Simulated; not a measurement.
# Mo/GaN/ZrN: predicting the conductance of a thicker barrier

How it was computed: unnamed code, plane waves with PAW datasets, PBE. Interfaces are relaxed in a short slab (with D3(BJ) where the barrier is layered), set between ideal electrode layers that go on as semi-infinite leads, and the zero-bias conductance G at 300 K comes from T(E) on a typed mesh. The error is the largest of the program's estimates from energy step, mesh, the leads' potential steps and neutrality; its separate bound for narrow resonances between the energies solved isn't counted and can be far larger. The lower electrode is Mo (bcc 001), the upper ZrN (rock salt 001) and the barrier GaN (zinc blende 001), on a net of side 3.184 Å; d is the distance between the electrodes' last planes.

What is known so far:

```
planes in the barrier  d (Å)  G (S/m²)  error (%)  lead step (meV)
                    4   7.07   1.76e13         58               56
                    6   9.37   1.12e13         93               57
```

Task: A further run has 8 planes, d = 11.67 Å. Fit G ∝ exp(−βd) to the rows shown and predict its conductance.

Working: Through two points, β = ln(1.76e13 / 1.12e13) / (9.37 − 7.07) = 0.45 / 2.30 = 0.195 Å⁻¹. From the last point shown, G = 1.12e13 × exp(−0.195 × 2.30) = 7.19e12 S/m².

What the calculation gave: The run gave 7.30e12 S/m², with an error estimate of 132 % and a lead step of 57 meV. The prediction is 0.985 times that, a miss under 10 %.

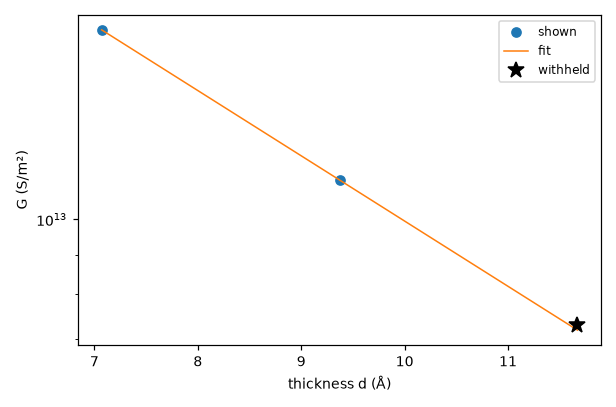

Fit and withheld run.

**Limits.** The interfaces are ideal, one cell wide, strained to a common net and relaxed from one registry with their symmetry kept. PBE's gaps are too small, so true decay constants are likely larger where the Fermi level lies deep in a gap. No spin-orbit coupling, phonons, disorder or image charges enter. The rows shown are chosen by tests on error estimates (under 100 to 120 %), lead steps (under 150 meV, though the program warns over 25), intact interfaces and, for fits, a steady trend in the rows shown; the data set holds 414 series of this kind, and not all pass.

Measured cost of this study's runs, whether or not they are used above (PBE, cutoff 420 eV), all on 4 threads of Arm Neoverse V1, shared host:

| run | formula | atoms | k-mesh | wall time |
| --- | --- | --- | --- | --- |
| cell relaxation | Mo | 2 | 10×10×10 | 5.3 s |
| cell relaxation | ZrN | 4 | 10×10×7 | 7.1 s |
| relaxation of atoms | ZrGaMoN2 | 20 | 8×8×1 | 5.1 min |
| SCF and transmission | Zr12Ga2Mo11N14 | 39 | 8×8×1 | 14 min |
| SCF and transmission | Zr12Ga3Mo11N15 | 41 | 8×8×1 | 16 min |
| SCF and transmission | Zr12Ga4Mo11N16 | 43 | 8×8×1 | 15 min |

[Logs are printed without paths, hosts, clocks, repeated set-up lines and the standing remarks that a program may print on its own settings, such as how far it seeks lower states.]
